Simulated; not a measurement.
Input of the run:

```
crystal:
  lattice:
    - [7.651765, -0.442197, 0.212001]
    - [-0.438276, 8.14102, -0.551525]
    - [0.22461, -0.559201, 8.270842]
  atoms:
    - { symbol: Zr, position: [0.2298412398, 0.4261237231, 0.2135415078] }
    - { symbol: Zr, position: [0.9409576401, 0.4247500266, 0.8553562948] }
    - { symbol: Zr, position: [0.6199988001, 0.2116273933, 0.1899631867] }
    - { symbol: Zr, position: [0.7734131733, 0.5941401879, 0.451945633] }
    - { symbol: Zr, position: [0.1927831485, 0.7389299546, 0.6098537356] }
    - { symbol: Zr, position: [0.6569435172, 0.9288748249, 0.8127876549] }
    - { symbol: S, position: [0.8311013547, 0.9756585506, 0.0696005511] }
    - { symbol: S, position: [0.8805194478, 0.6985738591, 0.7588386669] }
    - { symbol: S, position: [0.2446096792, 0.4653421074, 0.9140462583] }
    - { symbol: S, position: [0.569613806, 0.8892015013, 0.1086078168] }
    - { symbol: S, position: [0.6372990522, 0.9002872828, 0.4993130587] }
    - { symbol: S, position: [0.2533721289, 0.7514804525, 0.3073957853] }
    - { symbol: S, position: [0.636928505, 0.2430306877, 0.8761507286] }
    - { symbol: S, position: [0.0597160413, 0.4459875529, 0.518986307] }
    - { symbol: S, position: [0.0083363793, 0.8265253707, 0.3826345042] }
    - { symbol: S, position: [0.5440582125, 0.5308377265, 0.2234964227] }
    - { symbol: S, position: [0.9652591931, 0.1236798217, 0.7558078335] }
    - { symbol: S, position: [0.6234216158, 0.3025572879, 0.5104814066] }
    - { symbol: S, position: [0.220138729, 0.0690340233, 0.6750193922] }
    - { symbol: S, position: [0.7906341573, 0.126522142, 0.422366769] }
    - { symbol: S, position: [0.9016234312, 0.4363738313, 0.16731722] }
    - { symbol: S, position: [0.4971813808, 0.647641453, 0.6470450122] }
    - { symbol: S, position: [0.2994399521, 0.9440183866, 0.8563975269] }
    - { symbol: S, position: [0.2907815872, 0.152587753, 0.2401770316] }
basis:
  ecutwfc: 420
kpoints:
  mp_grid: { grid: [3, 3, 3] }
hamiltonian:
  xc: pbe
  dispersion: d3bj
scf:
  occupations: { method: gaussian, width: 0.02 }
  n_extra_bands: 12
output:
  forces: true
  stress: true
  eigenvalues: true
  populations: true
  dos:
    method: { smearing: { sigma: 0.1, scheme: gaussian } }
    projected: true
    de: 0.02
  write_density: true
  write_potential: true
  elf: true
  volumetric_format: npy
```

Run as:
```bash
dft run input.yaml --threads 2 --pin off --max-ram 5120MiB --backend cpu --events-out ev --progress --plain --runs-dir out
```

Predict the main features of the density of states.

There is a gap; over the k points computed it is 1.35 eV. By projected weight, the top eV of the valence band is S 3p (85 %) and Zr 4d (15 %); the bottom eV of the conduction band is Zr 4d (65 %) and S 3p (30 %). The gap is of charge-transfer type, from anion p to metal d states.

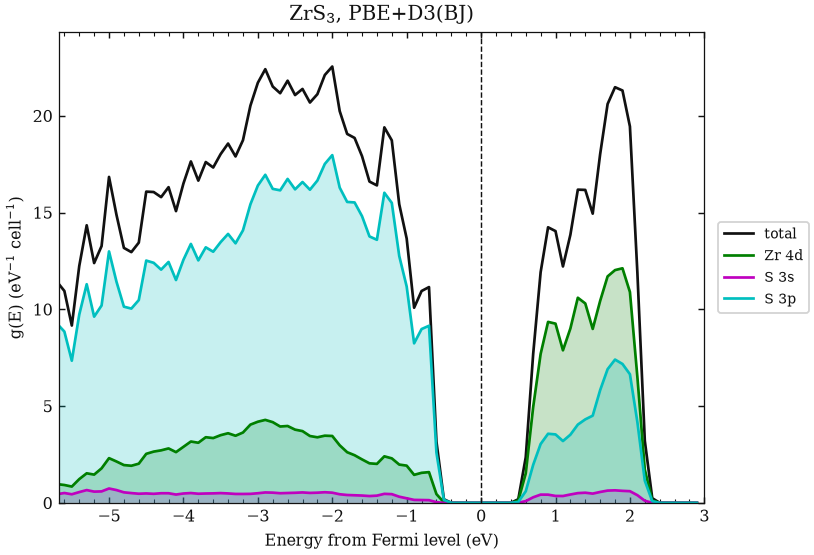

Density of states. Energies are counted from the Fermi level. The partial curves are projected on Löwdin-orthogonalised atomic shells.

Timing: the PBE+D3(BJ) single point behind this (24 atoms in its input) took 1.7 min (wall time) on 2 threads of Intel Xeon at 2.5 GHz (Skylake/Cascade Lake), with a peak memory of 1.2 GiB. The host was shared with other jobs. The program was a development build.
